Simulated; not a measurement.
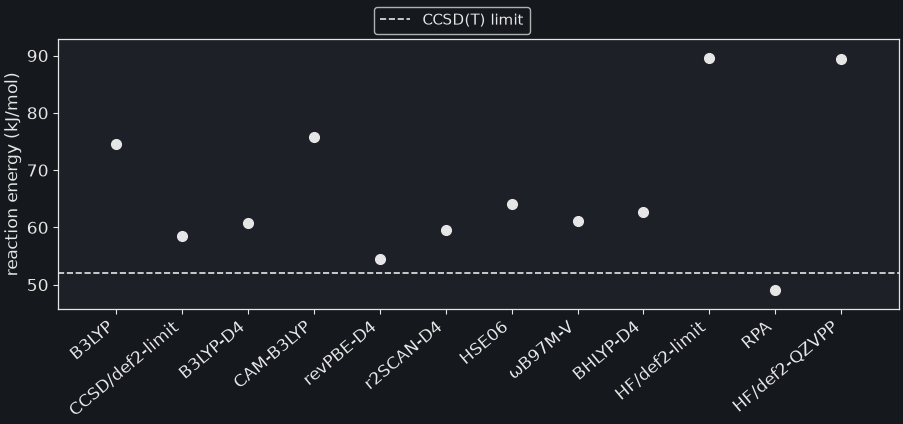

Electronic reaction energy of HfCl₄ ([Cl][Hf]([Cl])([Cl])[Cl]) + C₂H₆Se (CC[SeH]) → C₂H₅Cl₃HfSe (CC[Se][Hf]([Cl])([Cl])[Cl]) + HCl (Cl) (SMILES in brackets) at several levels (functionals in def2-TZVPP unless a basis is named), isolated molecules at PBE0-D4 triple-zeta geometries, minima by their frequencies, no zero-point or thermal terms. The line is frozen-core CCSD(T) at the basis limit (MP2 extrapolated from triple and quadruple zeta, plus CCSD(T) less MP2 in a smaller set). RPA holds a correlation term that converges slowly with the basis, so part of the distance to the limit is basis error. No dispersion term is added to B3LYP, CAM-B3LYP and HSE06. Core potentials past Kr.

### What do zero-point energy and temperature add?

Zero-point change −3.1 kJ/mol; at 298.15 K and 1 bar the CCSD(T) limit plus thermal terms gives an enthalpy of reaction of 52.9 and a free energy of 53.1 kJ/mol (harmonic PBE0-D4 modes, ideal gas).

### Give the values.

| level | kJ/mol | less CCSD(T) limit |
| --- | --- | --- |
| B3LYP | 74.6 | 22.6 |
| CCSD/def2-limit | 58.4 | 6.4 |
| B3LYP-D4 | 60.7 | 8.7 |
| CAM-B3LYP | 75.9 | 23.8 |
| revPBE-D4 | 54.5 | 2.4 |
| r2SCAN-D4 | 59.5 | 7.5 |
| HSE06 | 64.2 | 12.1 |
| ωB97M-V | 61.1 | 9.1 |
| BHLYP-D4 | 62.8 | 10.7 |
| HF/def2-limit | 89.6 | 37.6 |
| RPA | 49.0 | −3.0 |
| HF/def2-QZVPP | 89.5 | 37.4 |
| CCSD(T) limit | 52.0 | 0.0 |

Caveats: no scalar relativity up to krypton; outer-core shells are correlated without core-valence functions, which makes the correlated values less sure; spin-orbit coupling is left out, and with Hf it can shift these values; one conformer of each flexible molecule.
